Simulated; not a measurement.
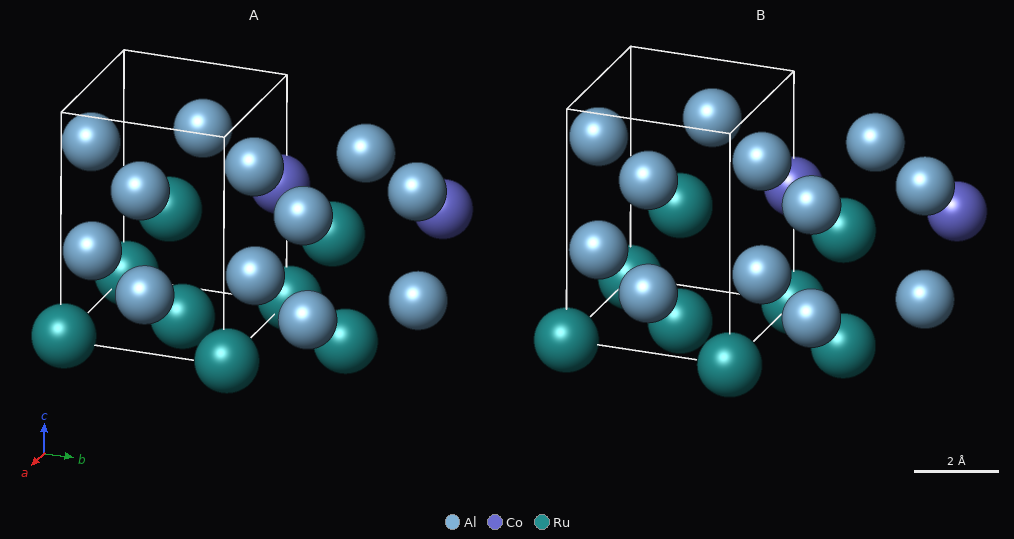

Two geometries of solid Al4CoRu3 (a generated structure, set up in P1) (coarse preliminary run), drawn at one scale. One is the start of a relaxation, the other its converged end. A spheres-only model of the cell of the calculation, repeated 1 × 2 × 1 with one cell outlined, seen from a free direction.

The calculation used DFT PBE, scalar-relativistic, plane waves, PAW. (plane-wave cutoff 420 eV; k-point mesh 6 × 6 × 4; occupations gaussian; smearing width 0.2 eV; no spin polarisation; cell and atoms relaxed; force threshold 0.025 eV/Å; at most 60 steps)

Q: Which one is relaxed?

A: Structure B is the relaxed one. The atom that moves furthest relative to the cell is a Ru atom (0.27 Å roughly along [0 −2 −1]). Largest moves by element: Ru 0.27 Å, Co 0.24 Å, Al 0.22 Å. The drawn cell changes as follows: a 4.175 → 4.190 Å (+0.4 %), b 4.193 → 4.190 Å (−0.1 %), c 5.893 → 5.982 Å (+1.5 %), α 89.9° → 90.0°, γ 89.4° → 90.0°; the volume changes by +1.8 %. Among the contacts that change: Al–Ru 2.908 → 2.592 Å, Al–Ru 2.874 → 2.592 Å, Al–Ru 2.323 → 2.592 Å, Ru–Ru 2.725 → 2.991 Å. The space group (tolerance 0.01 Å) goes from P1 (No. 1) to P4/mmm (No. 123). After 4 accepted moves (5 points after the start) the energy has fallen by 1.485 eV per cell of the calculation. The largest force component goes from 3 to 0.0047 eV/Å. Pressure: 10.16 GPa at the start and −0.02 GPa at the end. The SCF was repeated once at an unchanged geometry on a basis and grid sized afresh for the cell, which shifted the energy by 0.9 meV per cell of the calculation at most. The run took 2.2 min on 1 thread of Intel(R) Xeon(R) 6975P-C (Granite Rapids), with other jobs on the host, peak memory 0.6 GiB.
